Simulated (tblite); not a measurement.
# GFN2-xTB run of CH5AlS (SMILES [AlH2][CH2]S)

What is the vertical singlet–triplet gap of CH5AlS at GFN2-xTB? 

The calculation is run with tblite 0.8.0.

15 further runs of the same task are left out: 15 set aside as unsound or not needed.

**1. The structure to begin with**

CH5AlS: 8 atoms, total charge 0, spin state singlet. As SMILES, `[AlH2][CH2]S`. Geometry: a GFN2-xTB relaxation, a rough one for these elements and not checked as a minimum. This is one conformer, not always the lowest.

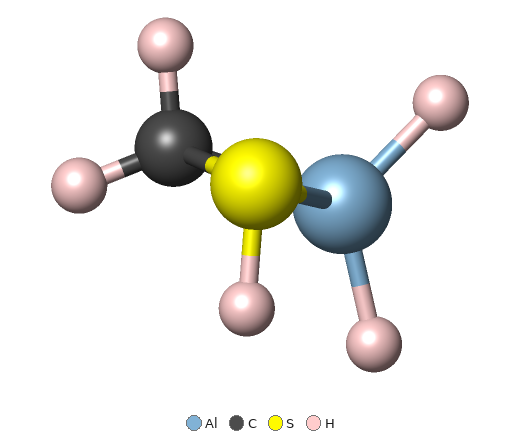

Viewed from a chosen angle; aluminium light blue, carbon dark grey, sulfur yellow, hydrogen pink.

**2. Energy and forces at GFN2-xTB**

Input file job.py:

```python
import json
import numpy as np
from tblite.interface import Calculator

symbols = ["Al", "C", "S", "H", "H", "H", "H", "H"]
numbers = np.array([13, 6, 16, 1, 1, 1, 1, 1])
positions = np.array([  # bohr
    [-1.435171, 0.822390, -1.428198],
    [0.950608, 0.830194, 1.499214],
    [1.776040, -2.196013, -0.202465],
    [-3.942781, -0.673801, -1.342121],
    [-0.654355, 2.309283, -3.803905],
    [0.917594, 0.400093, 3.516629],
    [2.617479, 2.016583, 1.156021],
    [-0.229413, -3.508711, 0.604826],
])

calculator = Calculator("GFN2-xTB", numbers, positions, charge=0, uhf=0)
calculator.set("accuracy", 0.1)
calculator.add("spin-polarization", 1.0)
result = calculator.singlepoint()

print(f"Total energy: {result.get('energy') * 27.211386:.8f} eV")
eps = np.atleast_2d(result.get("orbital-energies")) * 27.211386
occ = np.atleast_2d(result.get("orbital-occupations"))
filled = occ.sum(axis=0) if eps.shape[0] == 1 else occ[0]
homo = np.nonzero(filled > 0.5)[0].max()
print("  MO   occupation   energy/eV")
for i in range(max(0, homo - 4), min(eps.shape[1], homo + 5)):
    print(f"{i + 1:4d} {filled[i]:10.4f} {eps[0, i]:12.4f}")
mu = result.get("dipole") * 2.541746
print(f"Dipole moment: {np.linalg.norm(mu):.4f} D, components " + " ".join(f"{c:.4f}" for c in mu))
q = result.get("charges")
g = result.get("gradient")
print("atom     charge      dE/dx        dE/dy        dE/dz   (Eh/bohr)")
for i, s in enumerate(symbols):
    print(f"{s:<2}{i + 1:<3} {q[i]:9.4f} {g[i, 0]:12.7f} {g[i, 1]:12.7f} {g[i, 2]:12.7f}")
print(f"gradient norm {np.linalg.norm(g):.6f} Eh/bohr")
out = {k: np.asarray(result.get(k)).tolist() for k in ("energy", "gradient", "charges", "dipole", "orbital-energies", "orbital-occupations")}
out.update(symbols=symbols, positions=(positions * 0.529177210903).tolist())
json.dump(out, open("results.json", "w"))
```

Launch:

```bash
$ python job.py
```

The log of the run:

```text
------------------------------------------------------------
  cycle        total energy    energy error   density error
------------------------------------------------------------
      1     -8.871307369506  -8.9420359E+00   4.1726079E-01
      2     -8.951052042609  -7.9744673E-02   2.7845871E-01
      3     -8.938749410158   1.2302632E-02   1.9036379E-01
      4     -8.977168437268  -3.8419027E-02   5.2025855E-02
      5     -8.982216865870  -5.0484286E-03   2.6508234E-02
      6     -8.984072513346  -1.8556475E-03   5.9588137E-03
      7     -8.984228630921  -1.5611757E-04   3.6803417E-03
      8     -8.984242311571  -1.3680650E-05   1.3199641E-03
      9     -8.984242551881  -2.4030957E-07   5.3096600E-04
     10     -8.984242857313  -3.0543231E-07   9.7052526E-05
     11     -8.984242862445  -5.1320050E-09   3.1941267E-05
     12     -8.984242865414  -2.9686156E-09   1.9479797E-05
     13     -8.984242866297  -8.8331298E-10   4.6839886E-06
     14     -8.984242866357  -6.0364158E-11   1.5281623E-06
------------------------------------------------------------

 total:                                   0.010 sec
Total energy: -244.47370055 eV
  MO   occupation   energy/eV
   5     1.0000     -13.0405
   6     1.0000     -12.6885
   7     1.0000     -11.5706
   8     1.0000     -11.1924
   9     1.0000     -10.4710
  10     0.0000      -6.2598
  11     0.0000      -5.6807
  12     0.0000      -5.2269
  13     0.0000      -4.4099
Dipole moment: 1.6036 D, components -0.3914 0.2355 1.5372
atom     charge      dE/dx        dE/dy        dE/dz   (Eh/bohr)
Al1      0.3688   -0.0001264   -0.0000938    0.0002110
C 2     -0.1394    0.0002796    0.0000118   -0.0000778
S 3     -0.2015   -0.0000013    0.0002560   -0.0000108
H 4     -0.1620    0.0000301   -0.0000102   -0.0000673
H 5     -0.1504    0.0000770    0.0000311   -0.0001455
H 6      0.0566    0.0000140    0.0000048    0.0000458
H 7      0.0666   -0.0001286   -0.0000453    0.0000294
H 8      0.1613   -0.0001444   -0.0001544    0.0000152
gradient norm 0.000565 Eh/bohr
```

Wall time 0.25 s (1 thread of Intel Xeon at 2.70GHz, shared host).

**3. The triplet at the same level**

Input file molecule.xyz:

```xyz
8

Al    -0.759460     0.435190    -0.755770
C      0.503040     0.439320     0.793350
S      0.939840    -1.162080    -0.107140
H     -2.086430    -0.356560    -0.710220
H     -0.346270     1.222020    -2.012940
H      0.485570     0.211720     1.860920
H      1.385110     1.067130     0.611740
H     -0.121400    -1.856730     0.320060
```

Input file run.py:

```python
import json
import numpy as np
from tblite.interface import Calculator
from tblite.interface import symbols_to_numbers

symbols = list(map(str, np.loadtxt("molecule.xyz", skiprows=2, usecols=0, dtype=str, ndmin=1)))
numbers = np.array(symbols_to_numbers(symbols))
positions = np.loadtxt("molecule.xyz", skiprows=2, usecols=(1, 2, 3), ndmin=2) / 0.529177210903

xtb = Calculator("GFN2-xTB", numbers, positions, charge=0, uhf=2)
xtb.set("verbosity", 0)
xtb.set("accuracy", 0.1)
xtb.add("spin-polarization", 1.0)
result = xtb.singlepoint()

print(f"Total energy: {result.get('energy'):.8f} Eh")
eps = np.atleast_2d(result.get("orbital-energies")) * 27.211386
occ = np.atleast_2d(result.get("orbital-occupations"))
filled = occ.sum(axis=0) if eps.shape[0] == 1 else occ[0]
homo = np.nonzero(filled > 0.5)[0].max()
print("  MO   occupation   energy/eV")
for i in range(max(0, homo - 4), min(eps.shape[1], homo + 5)):
    print(f"{i + 1:4d} {filled[i]:10.4f} {eps[0, i]:12.4f}")
mu = result.get("dipole") * 2.541746
print(f"Dipole moment: {np.linalg.norm(mu):.4f} D, components " + " ".join(f"{c:.4f}" for c in mu))
q = result.get("charges")
g = result.get("gradient")
print("atom     charge      dE/dx        dE/dy        dE/dz   (Eh/bohr)")
for i, s in enumerate(symbols):
    print(f"{s:<2}{i + 1:<3} {q[i]:9.4f} {g[i, 0]:12.7f} {g[i, 1]:12.7f} {g[i, 2]:12.7f}")
print(f"gradient norm {np.linalg.norm(g):.6f} Eh/bohr")
out = {k: np.asarray(result.get(k)).tolist() for k in ("energy", "gradient", "charges", "dipole", "orbital-energies", "orbital-occupations")}
out.update(symbols=symbols, positions=(positions * 0.529177210903).tolist())
json.dump(out, open("results.json", "w"))
```

Launch:

```bash
$ python run.py
```

The log of the run:

```text
Total energy: -8.83456838 Eh
  MO   occupation   energy/eV
   6     1.0000     -13.0892
   7     1.0000     -12.1149
   8     1.0000     -11.3338
   9     1.0000     -11.2437
  10     1.0000      -6.6421
  11     0.0000      -5.8872
  12     0.0000      -5.5232
  13     0.0000      -4.5953
  14     0.0000      -4.1602
Dipole moment: 2.7854 D, components -0.6848 1.2671 2.3841
atom     charge      dE/dx        dE/dy        dE/dz   (Eh/bohr)
Al1      0.3873    0.0104816   -0.0123884    0.0018538
C 2     -0.1318   -0.0056878   -0.0255592   -0.0393606
S 3     -0.2145   -0.0316709    0.0558002    0.0438321
H 4     -0.1815    0.0017329    0.0018676    0.0002275
H 5     -0.1666   -0.0009490   -0.0006017    0.0033442
H 6      0.0713    0.0148079   -0.0089642   -0.0029715
H 7      0.0749    0.0050360   -0.0054369    0.0043301
H 8      0.1608    0.0062492   -0.0047175   -0.0112555
gradient norm 0.095544 Eh/bohr
```

It took 0.31 s on 1 thread of Intel Xeon at 2.70GHz, shared host.

**4. Outcome**

Level: GFN2-xTB.

| quantity | value |
| --- | --- |
| singlet: total energy | -8.98424 Eh |
| singlet: dipole moment | 1.60 D |
| singlet: HOMO energy | -10.47 eV |
| singlet: LUMO energy | -6.26 eV |
| singlet: HOMO–LUMO gap | 4.21 eV |
| singlet: largest force on an atom | 0.015 eV/Å |
| triplet: total energy | -8.83457 Eh |
| triplet: dipole moment | 2.79 D |
| triplet: HOMO energy (as the program lists it) | -6.64 eV |
| triplet: LUMO energy (as the program lists it) | -5.89 eV |
| triplet: largest force on an atom | 3.996 eV/Å |
| vertical energy of the triplet above the singlet | 4.073 eV |

What this shows: At this shape the triplet lies 4.07 eV (393 kJ/mol) above the singlet. Mulliken charges (singlet) run from -0.20 on S3 to +0.37 on Al1.
